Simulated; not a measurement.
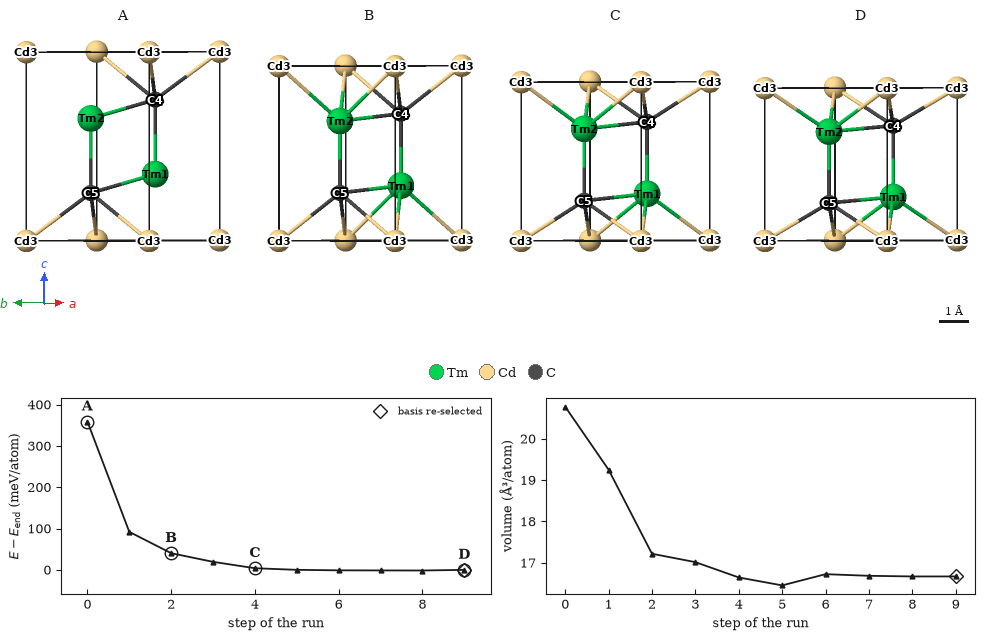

Frames of a relaxation of a crystal of Tm₂CdC₂ (a generated structure, set up in P-3m1) (coarse preliminary run), marked on the history of the run. A ball-and-stick model of the cell of the calculation, seen from a free direction.

Computed with DFT PBE, scalar-relativistic, plane waves, PAW; 4f electrons in the core of a trivalent norm-conserving potential. Set-up: plane-wave cutoff 690 eV; k-point mesh 6 × 6 × 4; occupations gaussian; smearing width 0.1 eV; no spin polarisation; cell and atoms relaxed; force threshold 0.04 eV/Å; at most 70 steps.

> What happens along the run?

The largest moves relative to the cell, 0.35 Å, are those of Tm1 and Tm2. Tm2 goes along +c. Largest moves by element: Tm 0.35 Å, C 0.03 Å. Cd stays in place. The drawn cell changes as follows: a = b 4.279 → 4.261 Å (−0.4 %), c 6.551 → 5.302 Å (−19.1 %); the volume changes by −19.8 %. Among the contacts that change: Tm1–C4 3.963 → 2.827 Å, Tm1–Cd3 3.379 → 2.889 Å, Tm1–Tm2 3.141 → 3.348 Å, Cd3–C4 2.975 → 2.788 Å. New near contacts form, among them: Tm1–C4 (3.96 → 2.83 Å), Tm2–C5 (3.96 → 2.83 Å). Among the angles between lasting bonds that change: Tm1–C5–Tm2 75.3° → 85.3°, C4–Tm1–C5 104.7° → 94.7°, C5–Tm1–C5 113.8° → 119.3°. The space group stays P-3m1 (No. 164). After 8 accepted moves (9 points after the start) the energy has fallen by 359 meV per atom. Largest force component: 2.5 eV/Å at the start, 0.0055 eV/Å at the end. Pressure: −11.65 GPa at the start and −0.09 GPa at the end. The SCF was repeated once at an unchanged geometry on a basis and grid sized afresh for the cell, which shifted the energy by 1.5 meV per atom at most. Energy changes below include the shifts from bases selected anew. From step 0 to 2: Tm atoms move most (0.23 Å), volume −17.1 %, energy −319 meV per atom. From step 2 to 4: C atoms move most (0.12 Å), volume −3.3 %, energy −36.4 meV per atom. From step 4 to 9: Tm atoms move most (0.05 Å), volume +0.1 %, energy −4.0 meV per atom.

```tsv
step	E − E(0), meV/atom	largest force component, eV/Å	pressure, GPa	volume, Å³/atom	note
0	0.00	2.4878	-11.65	20.774	
1	-266.90	0.5222	-7.16	19.251	
2	-318.54	0.2873	2.14	17.219	
3	-339.49	0.1026	0.87	17.016	
4	-354.93	0.1154	1.09	16.645	
5	-358.86	0.0266	1.44	16.454	
6	-360.06	0.1071	-0.19	16.725	
7	-360.28	0.0984	-0.05	16.685	
8	-360.46	0.0059	0.06	16.670	
9	-358.92	0.0055	-0.09	16.670	same geometry, new basis
```

The PBE cell relaxation behind this (5 atoms in its input) took 76 s on one thread of Arm Neoverse V2, with a peak memory of 0.46 GiB. Launch command: `dft run input.yaml --threads 1 --pin off --max-ram 2560MiB --backend cpu --events-out ev --progress --plain --runs-dir out`. The host was shared, and the program was a development build.
